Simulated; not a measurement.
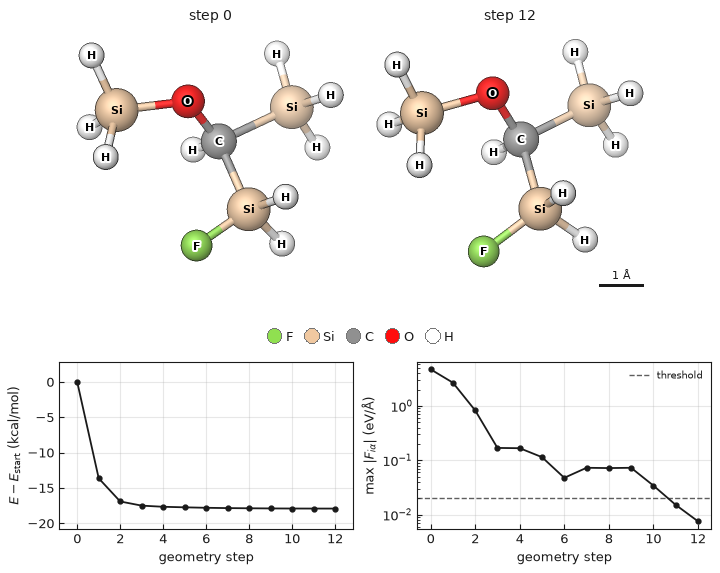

First and last geometry of a relaxation of CH$_{9}$FOSi$_{3}$, with the history of the run. The picture is a ball-and-stick view, seen at a tilt.

The run was meant to prepare an end point of a later path (hydrogen shift) calculation, from a guessed geometry; whether the relaxed structure still is that end point isn't judged here.

Method: UKS PBE-D4/STO-3G. Set-up: collinear spin; force threshold 0.02 eV/Å; at most 50 steps.

> What do the curves and the structures tell?

It converged. Over 12 geometry steps the energy falls by 17.9 kcal/mol. The largest force component goes from 4.7 to 0.0076 eV/Å. An H atom moves most after the best rigid fit: 0.56 Å. By element the largest moves are H 0.56 Å, F 0.36 Å, O 0.25 Å, Si 0.20 Å, C 0.13 Å. Among the contacts that change: F–Si 1.548 → 1.658 Å, C–Si 2.011 → 1.911 Å, C–O 1.433 → 1.493 Å, O–Si 1.685 → 1.740 Å. Among the angles between lasting bonds that change: Si–C–Si 99.8° → 110.1°, C–O–Si 119.3° → 109.8°, Si–C–O 112.0° → 105.8°.

```json
{"step": "0", "E − E(0), kcal/mol": "0.00", "largest force component, eV/Å": "4.7215"}
{"step": "1", "E − E(0), kcal/mol": "-13.62", "largest force component, eV/Å": "2.6822"}
{"step": "2", "E − E(0), kcal/mol": "-16.90", "largest force component, eV/Å": "0.8288"}
{"step": "3", "E − E(0), kcal/mol": "-17.49", "largest force component, eV/Å": "0.1693"}
{"step": "4", "E − E(0), kcal/mol": "-17.65", "largest force component, eV/Å": "0.1673"}
{"step": "5", "E − E(0), kcal/mol": "-17.73", "largest force component, eV/Å": "0.1145"}
{"step": "6", "E − E(0), kcal/mol": "-17.79", "largest force component, eV/Å": "0.0477"}
{"step": "7", "E − E(0), kcal/mol": "-17.84", "largest force component, eV/Å": "0.0730"}
{"step": "8", "E − E(0), kcal/mol": "-17.86", "largest force component, eV/Å": "0.0721"}
{"step": "9", "E − E(0), kcal/mol": "-17.89", "largest force component, eV/Å": "0.0730"}
{"step": "10", "E − E(0), kcal/mol": "-17.90", "largest force component, eV/Å": "0.0344"}
{"step": "11", "E − E(0), kcal/mol": "-17.90", "largest force component, eV/Å": "0.0152"}
{"step": "12", "E − E(0), kcal/mol": "-17.91", "largest force component, eV/Å": "0.0076"}
```

Limits of the set-up: STO-3G is a minimal basis, so the numbers are rough.

The PBE-D4/STO-3G relaxation behind this (15 atoms in its input) needed 65 s on one thread of Intel Xeon Platinum 8488C (Sapphire Rapids), with a peak memory of 0.21 GiB. Command: `dft run input.yaml --threads 1 --pin off --max-ram 2048MiB --backend cpu --events-out ev --progress --plain --runs-dir out`. The host was shared, and the program was a development build.
